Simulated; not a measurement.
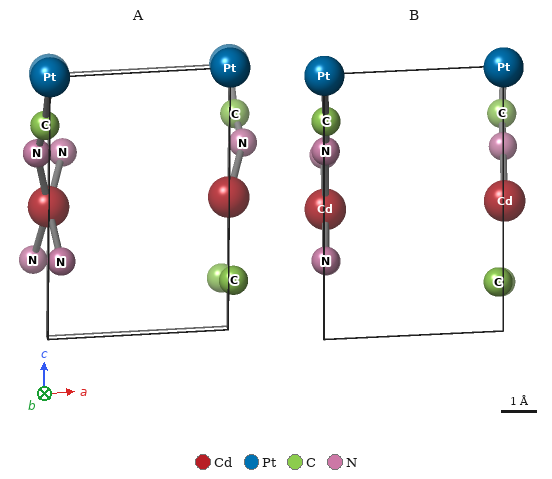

Two geometries of a crystal of CdPtC₄N₄ (a generated structure, set up in P1) (coarse preliminary run), drawn at one scale. One is the start of a relaxation, the other its converged end. The picture is a ball-and-stick view of the cell of the calculation, seen along the b axis.

Computed with an electronic-structure code, DFT PBE, scalar-relativistic, plane waves, PAW. Set-up: plane-wave cutoff 420 eV; k-point mesh 4 × 2 × 2; occupations gaussian; smearing width 0.1 eV; no spin polarisation; cell and atoms relaxed; force threshold 0.025 eV/Å; at most 60 steps.

> Which geometry has the lower energy?

Structure A is the relaxed one. After 10 accepted moves (14 points after the start) the energy has fallen by 87.9 meV per atom. The largest force component goes from 5.6 to 0.0015 eV/Å. The pressure goes from 0.02 to −0.01 GPa. The line search rejected the trial steps at points 6, 10, 12 of the run. The SCF was repeated once at an unchanged geometry on a basis and grid sized afresh for the cell, which shifted the energy by 0.2 meV per atom at most. The largest move relative to the cell is that of an N atom, 0.49 Å along −a. By element the largest moves are N 0.49 Å, C 0.30 Å, Cd 0.08 Å, Pt 0.05 Å. The volume changes by −0.8 %, with a 5.132 → 5.161 Å (+0.6 %), b 7.490 → 7.479 Å (−0.2 %), c 7.582 → 7.494 Å (−1.2 %), α 91.6° → 90.0°, β 87.3° → 86.4°, γ 91.2° → 91.6°. Among the contacts that change: Cd–N 2.028 → 2.209 Å, C–Pt 1.878 → 1.979 Å, C–Pt 2.071 → 1.980 Å, C–N 1.229 → 1.167 Å. Bond angles that change, for instance: Cd–N–C 179.3° → 160.2°, N–Cd–N 178.8° → 159.9°, Cd–N–C 176.2° → 158.0°. The space group stays P1 (No. 1).

Limits of the set-up: layers or molecules are held without a dispersion correction, so their spacing is unreliable.

Time and hardware: the PBE cell relaxation behind this (10 atoms in its input) needed 62 s of wall time on one thread of AMD EPYC 9R45 (Zen 5), with a peak memory of 0.6 GiB. The command was `dft run input.yaml --threads 1 --pin off --max-ram 2560MiB --backend cpu --events-out ev --progress --plain --runs-dir out`. The host was shared, and the program was a development build.
